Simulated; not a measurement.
# NaH: vibrational heat capacity

NaH in the hexagonal space group P6₃/mmc, with a = 3.345 Å and c = 5.886 Å. The phonons behind the curve were computed with PBE from force constants that density-functional perturbation theory gave on 3 × 3 × 2 wavevectors (a plane-wave cutoff of 420 eV and 9 × 9 × 4 k-points), at the computed lattice constants.

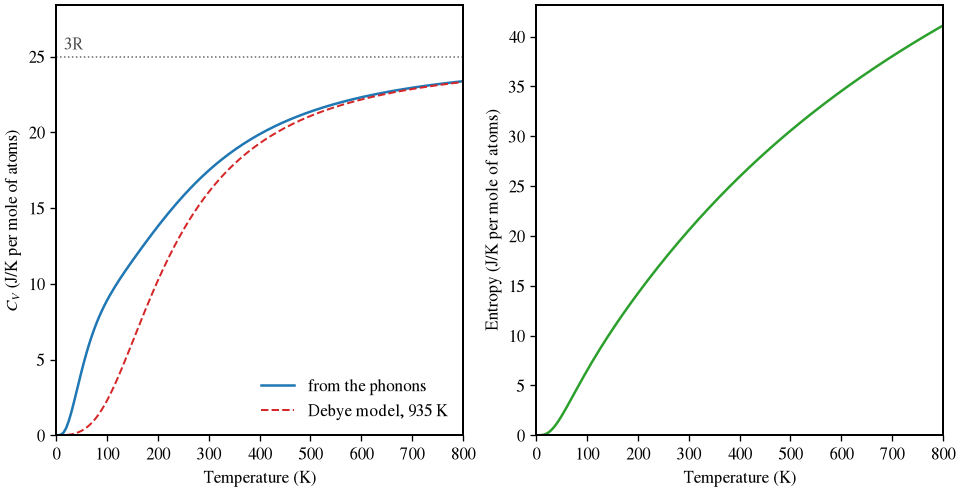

At 300 K the heat capacity is 17.5 J/K per mole of atoms, 70 % of the classical 3R = 24.9. It passes half of the classical value at 171 K. The highest phonon frequency is 893 cm⁻¹, which corresponds to 1285 K: far below that temperature the stiffest modes are hardly excited. The dashed line is a Debye model with 935 K, taken from the second moment of the spectrum. It departs most near 100 K, where it is 6.6 J/K lower than the sum over the computed modes. The vibrational entropy at 300 K is 20.5 J/K per mole of atoms. All of this is harmonic, at constant volume.

This is a hypothetical crystal: its structure was drawn up for calculations, not measured.

The run (DFPT phonons, PBE, NaH, 4 atoms, k-mesh 9×9×4, cutoff 420 eV, q-mesh 3×3×2) took 51 s on 4 threads of Arm Neoverse V1, shared host.
